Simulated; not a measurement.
Input of the run:

```
crystal:
  lattice:
    - [0.0, 2.12027246, 2.12027246]
    - [2.12027246, 0.0, 2.12027246]
    - [2.12027246, 2.12027246, 0.0]
  atoms:
    - { symbol: Ni, position: [0.0, 0.0, 0.0], spin: 2.0 }
    - { symbol: O, position: [0.5, 0.5, 0.5] }
kpoints:
  mp_grid: { grid: [9, 9, 9], shift: [0, 0, 0] }
  band_path:
    path:
      - [0.0, 0.0, 0.0]
      - [0.5, 0.0, 0.5]
      - [0.625, 0.25, 0.625]
      - [0.375, 0.375, 0.75]
      - [0.0, 0.0, 0.0]
      - [0.5, 0.5, 0.5]
      - [0.5, 0.25, 0.75]
      - [0.5, 0.0, 0.5]
    npoints: 20
magnetization:
  spin_polarized: true
scf:
  occupations: { method: fermi_dirac, width: 0.0267 }
  lower_state_search: "off"
  max_iter: 200
hamiltonian:
  pseudopotentials: { kind: paw }
  xc: pbe
  hubbard:
    projectors: all-electron-ortho-atomic
    sites: [{ species: Ni, l: d, u_eff: 2.02 }]
basis:
  ecutwfc: 420
  fft_grid_basis: typed
output:
  forces: true
  stress: true
  eigenvalues: true
  bader: true
  populations: true
  elf: true
  write_potential: true
  volumetric_format: npy
  dos:
    e_range: [-12, 8]
    de: 0.05
    projected: { site_lists: { Ni: [Ni], O: [O] } }
  write_density: true
checkpoint:
  read: saved_state
```

Launched with:
```bash
dft run input.yaml --threads 1 --pin off --max-ram 2560MiB --backend cpu --events-out ev --progress --plain --runs-dir out
```

How will the Ni d shell be filled?

Counting eigenvalues over 0.6 as filled, Ni has 8 filled d states (d⁸), 5 up and 3 down; the eigenvalues sum to 8.3. The small eigenvalues come from mixing with neighbours' orbitals.

The structure was built from a prototype or by substitution, so it need not be a known phase.

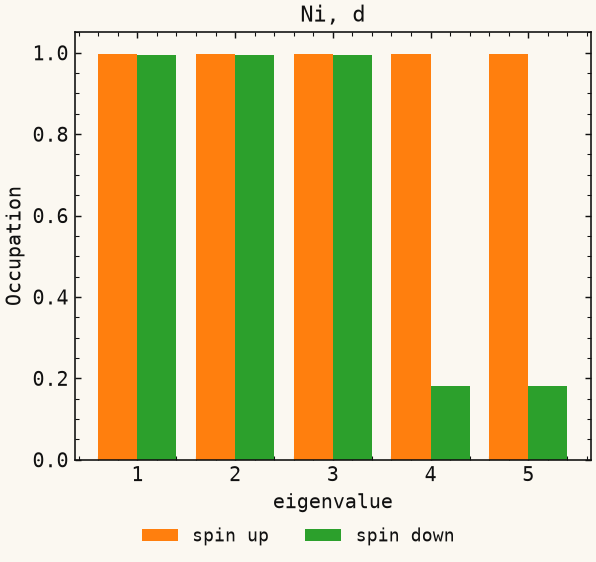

Eigenvalues of the local occupation matrix of the d shell (Löwdin-orthogonalised atomic projectors).

Timing: the run behind this (2 atoms in its input) took 9.5 s on one thread (processor not recorded). The program was a development build.
